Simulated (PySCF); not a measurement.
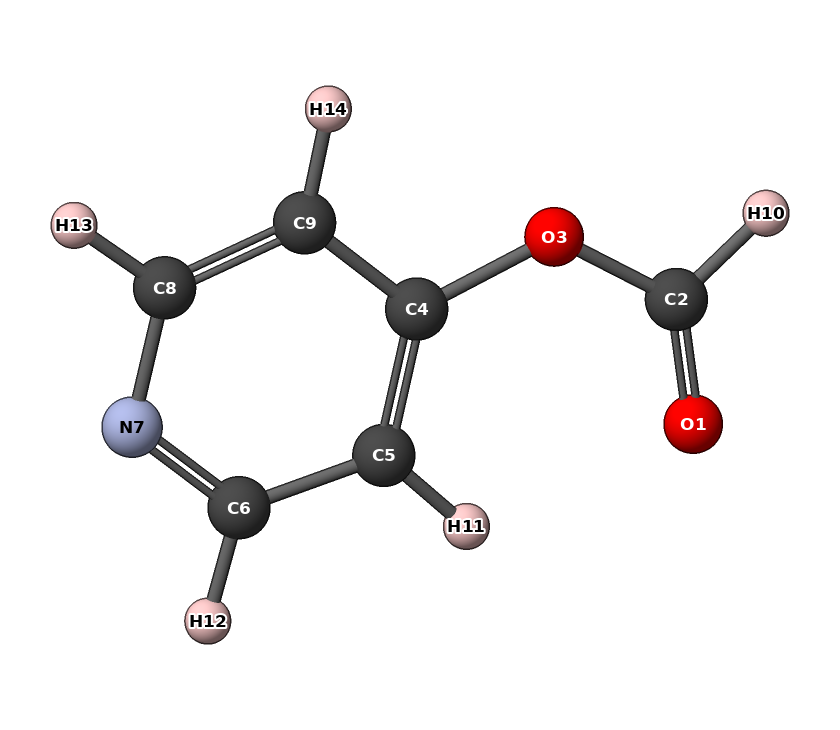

The questions are on isotropic NMR shieldings of the H atoms. Geometry: an end point of a reaction path computed with GFN2-xTB. Method: GIAO PBE0/pcSseg-1 NMR shielding, non-relativistic, gas phase (PySCF 2.14.0).

**Which H atom is the most shielded (lowest chemical shift)?**

H14 (24.59 ppm).

**Which H atom is the least shielded (highest chemical shift)?**

H13 (22.67 ppm).

**How wide is the range of H shifts?**

1.92 ppm.

Give the isotropic NMR shieldings of the H atoms atom by atom.

| atom | σ (ppm) |
| --- | --- |
| H10 | 23.31 |
| H11 | 22.77 |
| H12 | 22.68 |
| H13 | 22.67 |
| H14 | 24.59 |

Run time: the PBE0/pcSseg-1 NMR shielding run behind this (14 atoms in its input) took 20 s (wall time) on one thread (processor not recorded).
